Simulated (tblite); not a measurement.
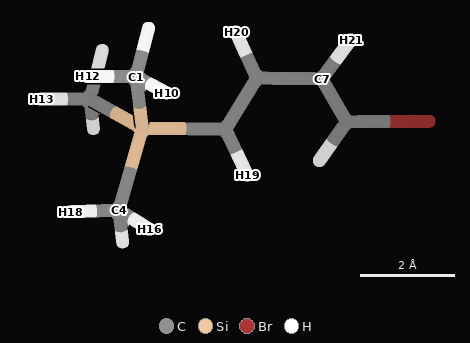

*The input geometry (stick view, seen at a tilt; atoms are numbered from 1 in the order of the input).*

Bond lengths as drawn: Br–C 1.85 Å, C–C 1.34 to 1.45 Å, C–H 1.08 to 1.11 Å and C–Si 1.86 to 1.87 Å.

Geometry relaxation of C7H13BrSi (part 1 of 2)

- system: C7H13BrSi
- method: GFN2-xTB geometry optimisation, gas phase (tblite 0.8.0)

### Input file
```
{"job": {"xc": "GFN2-xTB", "basis": "xTB", "kind": "relax"}, "charge": 0, "multiplicity": 1}
C     -2.220300     0.827700     0.665300
Si    -1.066600    -0.460000    -0.034800
C     -1.343600    -0.654600    -1.865300
C     -1.382200    -2.099700     0.815300
C      0.700500     0.053100     0.287500
C      1.257400     1.179000    -0.191500
C      2.625300     1.586200     0.076600
C      3.690600     0.773300     0.023100
Br     5.435500     1.309800     0.330800
H     -2.074800     0.960300     1.745300
H     -2.075800     1.794800     0.175100
H     -3.273800     0.530200     0.510200
H     -2.385500    -0.969700    -2.055200
H     -0.671400    -1.398000    -2.297400
H     -1.189900     0.306800    -2.385100
H     -1.222400    -2.022800     1.915000
H     -0.711300    -2.877700     0.438800
H     -2.414000    -2.437800     0.657200
H      1.259300    -0.639200     0.902700
H      0.688100     1.893100    -0.770300
H      2.761800     2.646500     0.302100
H      3.603000    -0.281700    -0.223900
```

The first line tells a small driver script what to run in tblite; the rest is the geometry in Å.

Command:
```bash
OMP_NUM_THREADS=1 python <driver script> task.json out
```

### Output
```
step      E/eV     max force
  0    -744.05144    1.294
  1    -744.13833    0.638
  2    -744.15576    0.372
  3    -744.16645    0.336
  4    -744.19285    0.364
  5    -744.20224    0.265
  6    -744.20934    0.154
  7    -744.21207    0.168
  8    -744.21377    0.167
  9    -744.21479    0.069
 10    -744.21544    0.055
 11    -744.21591    0.070
 12    -744.21661    0.086
 13    -744.21750    0.097
 14    -744.21863    0.088
 15    -744.22004    0.113
 16    -744.22183    0.131
 17    -744.22387    0.124
 18    -744.22584    0.118
 19    -744.22746    0.090
 20    -744.22887    0.110
 21    -744.23036    0.116
 22    -744.23191    0.144
 23    -744.23335    0.131
 24    -744.23467    0.084
 25    -744.23585    0.104
 26    -744.23687    0.074
 27    -744.23774    0.094
 28    -744.23842    0.075
 29    -744.23902    0.076
 30    -744.23963    0.070
 31    -744.24017    0.069
 32    -744.24056    0.054
 33    -744.24081    0.045
 34    -744.24102    0.037
 35    -744.24102    0.037
 36    -744.24112    0.028
 37    -744.24129    0.030
 38    -744.24136    0.034
 39    -744.24151    0.031
 40    -744.24160    0.020
 41    -744.24169    0.023
 42    -744.24178    0.024
 43    -744.24188    0.021
 44    -744.24198    0.021
 45    -744.24207    0.021
 46    -744.24215    0.026
 47    -744.24224    0.026
 48    -744.24231    0.024
 49    -744.24239    0.023
 50    -744.24248    0.026
 51    -744.24259    0.032
 52    -744.24271    0.033
 53    -744.24280    0.019
 54    -744.24285    0.015
 55    -744.24290    0.018
 56    -744.24294    0.023
 57    -744.24298    0.017
 58    -744.24301    0.015
 59    -744.24304    0.017
 60    -744.24308    0.029
 61    -744.24315    0.033
 62    -744.24322    0.027
 63    -744.24331    0.030
 64    -744.24342    0.037
 65    -744.24356    0.049
 66    -744.24374    0.056
 67    -744.24392    0.042
 68    -744.24409    0.036
 69    -744.24426    0.034
 70    -744.24440    0.034
 71    -744.24450    0.025
 72    -744.24456    0.025
 73    -744.24461    0.019
 74    -744.24465    0.020
 75    -744.24469    0.018
 76    -744.24474    0.016
 77    -744.24480    0.019
 78    -744.24486    0.020
 79    -744.24491    0.022
 80    -744.24496    0.021
 81    -744.24503    0.020
 82    -744.24513    0.034
 83    -744.24530    0.052
 84    -744.24552    0.052
 85    -744.24568    0.029
 86    -744.24574    0.012
 87    -744.24577    0.014
 88    -744.24581    0.014
 89    -744.24585    0.015
 90    -744.24589    0.018
 91    -744.24592    0.017
 92    -744.24596    0.016
 93    -744.24600    0.017
 94    -744.24604    0.011
 95    -744.24605    0.010
 96    -744.24606    0.008
 97    -744.24608    0.010
 98    -744.24609    0.007
 99    -744.24610    0.008
100    -744.24611    0.009
101    -744.24612    0.007
102    -744.24613    0.006
103    -744.24614    0.006
104    -744.24615    0.006
105    -744.24616    0.008
106    -744.24617    0.012
107    -744.24620    0.018
108    -744.24626    0.024
109    -744.24635    0.028
110    -744.24648    0.031
111    -744.24663    0.036
112    -744.24665    0.075
113    -744.24692    0.036
114    -744.24709    0.025
115    -744.24741    0.091
116    -744.24761    0.049
117    -744.24784    0.056
118    -744.24692    0.187
119    -744.24829    0.026
120    -744.24853    0.019
121    -744.24489    0.286
122    -744.24880    0.018
123    -744.24898    0.019
124    -744.24756    0.217
125    -744.24929    0.018
126    -744.24946    0.022
127    -744.24944    0.110
128    -744.24976    0.030
129    -744.24985    0.031
130    -744.25005    0.036
131    -744.25012    0.016
132    -744.25017    0.014
133    -744.25019    0.015
134    -744.25025    0.019
135    -744.25029    0.015
136    -744.25034    0.018
137    -744.25038    0.019
138    -744.25045    0.019
139    -744.25052    0.017
140    -744.25058    0.019
141    -744.25063    0.024
142    -744.25069    0.025
143    -744.25078    0.029
144    -744.25088    0.027
145    -744.25096    0.018
146    -744.25101    0.017
147    -744.25104    0.015
148    -744.25108    0.017
149    -744.25112    0.013
150    -744.25114    0.014
151    -744.25117    0.013
152    -744.25119    0.011
153    -744.25123    0.014
154    -744.25126    0.021
155    -744.25130    0.022
156    -744.25133    0.018
157    -744.25137    0.019
158    -744.25142    0.018
159    -744.25149    0.021
160    -744.25158    0.025
161    -744.25168    0.019
162    -744.25179    0.021
163    -744.25189    0.022
164    -744.25199    0.023
165    -744.25204    0.030
166    -744.25211    0.018
167    -744.25216    0.016
168    -744.25222    0.013
169    -744.25228    0.018
170    -744.25235    0.019
171    -744.25241    0.015
172    -744.25245    0.011
173    -744.25248    0.016
174    -744.25252    0.020
175    -744.25258    0.019
176    -744.25264    0.020
177    -744.25271    0.018
178    -744.25275    0.018
179    -744.25280    0.023
180    -744.25285    0.022
181    -744.25292    0.026
182    -744.25298    0.024
183    -744.25304    0.018
184    -744.25311    0.018
185    -744.25320    0.026
186    -744.25329    0.031
187    -744.25337    0.024
188    -744.25342    0.017
189    -744.25345    0.014
190    -744.25348    0.018
191    -744.25351    0.017
192    -744.25354    0.010
193    -744.25356    0.009
194    -744.25357    0.007
195    -744.25358    0.007
196    -744.25359    0.007
197    -744.25360    0.007
198    -744.25361    0.009
199    -744.25362    0.008
200    -744.25364    0.010
201    -744.25365    0.011
202    -744.25368    0.012
203    -744.25370    0.015
204    -744.25374    0.014
205    -744.25378    0.018
206    -744.25384    0.022
207    -744.25390    0.023
208    -744.25398    0.019
209    -744.25407    0.021
210    -744.25418    0.031
211    -744.25432    0.050
212    -744.25453    0.066
213    -744.25475    0.054
214    -744.25500    0.035
215    -744.25508    0.044
216    -744.25524    0.032
217    -744.25544    0.033
218    -744.25560    0.034
219    -744.25569    0.042
220    -744.25584    0.024
221    -744.25589    0.018
222    -744.25596    0.019
223    -744.25601    0.016
224    -744.25607    0.017
225    -744.25611    0.021
226    -744.25616    0.021
227    -744.25622    0.017
228    -744.25629    0.018
229    -744.25635    0.016
230    -744.25637    0.026
231    -744.25641    0.016
232    -744.25643    0.012
233    -744.25648    0.014
234    -744.25650    0.013
235    -744.25654    0.013
236    -744.25658    0.013
237    -744.25663    0.016
238    -744.25666    0.011
239    -744.25668    0.021
240    -744.25670    0.018
241    -744.25673    0.013
242    -744.25677    0.008
243    -744.25679    0.009
244    -744.25681    0.008
245    -744.25682    0.009
246    -744.25684    0.009
247    -744.25685    0.007
248    -744.25686    0.006
249    -744.25686    0.007
250    -744.25687    0.010
251    -744.25688    0.007
252    -744.25690    0.004
253    -744.25690    0.005
254    -744.25691    0.008
255    -744.25692    0.007
256    -744.25693    0.006
257    -744.25694    0.006
258    -744.25694    0.006
259    -744.25695    0.004
260    -744.25695    0.004
```

### Trajectory as extended XYZ (Å, eV, eV/Å), 10 of the 12 frames kept, from step=0 to step=260
```
22
Properties=species:S:1:pos:R:3:forces:R:3 step=0 energy=-744.05144
C    -2.2203    0.8277    0.6653   -0.9750   0.5990   0.3850
Si   -1.0666   -0.4600   -0.0348    0.2130  -0.0760   0.2770
C    -1.3436   -0.6546   -1.8653   -0.5220   0.1690  -1.1130
C    -1.3822   -2.0997    0.8153   -0.0930  -0.7040   0.9000
C     0.7005    0.0531    0.2875    0.3230   0.5100  -0.3510
C     1.2574    1.1790   -0.1915    0.1170  -0.7430   0.5490
C     2.6253    1.5862    0.0766    0.6830   0.0620  -0.0200
C     3.6906    0.7733    0.0231   -1.2840  -0.1280  -0.1010
Br    5.4355    1.3098    0.3308    0.5790   0.2570   0.1470
H    -2.0748    0.9603    1.7453   -0.0740   0.0430  -0.3920
H    -2.0758    1.7948    0.1751   -0.0940  -0.1830   0.2190
H    -3.2738    0.5302    0.5102    0.5110   0.2400   0.1120
H    -2.3855   -0.9697   -2.0552    0.5760   0.1230  -0.0650
H    -0.6714   -1.3980   -2.2974   -0.1950   0.1910  -0.0400
H    -1.1899    0.3068   -2.3851   -0.0560  -0.5570   0.1150
H    -1.2224   -2.0228    1.9150   -0.1340  -0.1250  -0.7940
H    -0.7113   -2.8777    0.4388   -0.2150   0.1250   0.1480
H    -2.4140   -2.4378    0.6572    0.3780   0.0530   0.0900
H     1.2593   -0.6392    0.9027    0.3540   0.2610  -0.0350
H     0.6881    1.8931   -0.7703   -0.1260  -0.0840   0.0650
H     2.7618    2.6465    0.3021    0.0660  -0.2570  -0.1340
H     3.6030   -0.2817   -0.2239   -0.0320   0.2230   0.0390
22
Properties=species:S:1:pos:R:3:forces:R:3 step=23 energy=-744.23335
C    -2.2503    0.8557    0.6745   -0.0210   0.0460   0.0190
Si   -1.0854   -0.4789   -0.0309   -0.0080   0.0250   0.0100
C    -1.3641   -0.6503   -1.9116    0.0090  -0.0030  -0.0070
C    -1.3761   -2.1454    0.8476    0.0040  -0.0240   0.0170
C     0.7174    0.0380    0.2474    0.0250   0.0010  -0.0030
C     1.2497    1.2014   -0.1363    0.0280   0.0290   0.0580
C     2.6361    1.5998    0.0335    0.0420  -0.0060  -0.0270
C     3.6607    0.7533    0.0758    0.0250  -0.0020   0.0080
Br    5.4503    1.3221    0.3481   -0.1180  -0.0320  -0.0480
H    -2.0933    1.0008    1.7388    0.0050  -0.0250   0.0210
H    -2.0843    1.8143    0.1934    0.0030   0.0170  -0.0290
H    -3.2950    0.5969    0.5297    0.0130  -0.0260  -0.0080
H    -2.3800   -0.9605   -2.1394    0.0250   0.0210   0.0010
H    -0.6903   -1.3835   -2.3450   -0.0130  -0.0120  -0.0010
H    -1.1813    0.2940   -2.4167   -0.0320  -0.0160  -0.0040
H    -1.2111   -2.0668    1.9179    0.0120   0.0250   0.0090
H    -0.7091   -2.9153    0.4722    0.0220   0.0010  -0.0200
H    -2.3912   -2.5027    0.7047   -0.0120   0.0320  -0.0240
H     1.3667   -0.6689    0.7484    0.0370  -0.0240  -0.0380
H     0.6191    1.9659   -0.5720   -0.0180  -0.0470  -0.0380
H     2.8300    2.6630    0.0939   -0.0350   0.0060   0.0410
H     3.5709   -0.3134   -0.0521    0.0070   0.0130   0.0620
22
Properties=species:S:1:pos:R:3:forces:R:3 step=47 energy=-744.24224
C    -2.2422    0.8624    0.6727    0.0050   0.0000  -0.0010
Si   -1.0812   -0.4735   -0.0396   -0.0150  -0.0010  -0.0050
C    -1.3738   -0.6517   -1.9188    0.0010  -0.0020   0.0100
C    -1.3674   -2.1377    0.8450    0.0020   0.0040  -0.0040
C     0.7296    0.0177    0.2230   -0.0030  -0.0200  -0.0050
C     1.2471    1.2040   -0.1065    0.0040   0.0160  -0.0110
C     2.6337    1.6059    0.0311    0.0090  -0.0040  -0.0040
C     3.6540    0.7576    0.1200    0.0050  -0.0050   0.0160
Br    5.4480    1.3239    0.3029   -0.0240   0.0070  -0.0070
H    -2.0839    0.9996    1.7382    0.0020  -0.0030  -0.0010
H    -2.0822    1.8229    0.1926    0.0010  -0.0020  -0.0030
H    -3.2846    0.5947    0.5274    0.0050  -0.0010   0.0010
H    -2.3931   -0.9559   -2.1375    0.0050   0.0050   0.0050
H    -0.7090   -1.3934   -2.3520   -0.0100   0.0010  -0.0020
H    -1.1921    0.2880   -2.4323   -0.0080  -0.0100   0.0000
H    -1.1962   -2.0527    1.9140    0.0030   0.0010  -0.0010
H    -0.7004   -2.9061    0.4659    0.0010   0.0000  -0.0010
H    -2.3838   -2.4925    0.7054   -0.0010   0.0120  -0.0060
H     1.3916   -0.7234    0.6524    0.0110  -0.0010   0.0040
H     0.5966    1.9735   -0.5005   -0.0100   0.0080   0.0040
H     2.8269    2.6704    0.0300    0.0040   0.0070   0.0060
H     3.5522   -0.3144    0.0885    0.0130  -0.0110   0.0070
```

Time and hardware: the GFN2-xTB geometry optimisation behind this (22 atoms in its input) took 3.1 s of wall time on one thread of AMD EPYC 7B13. The host was shared with other jobs.
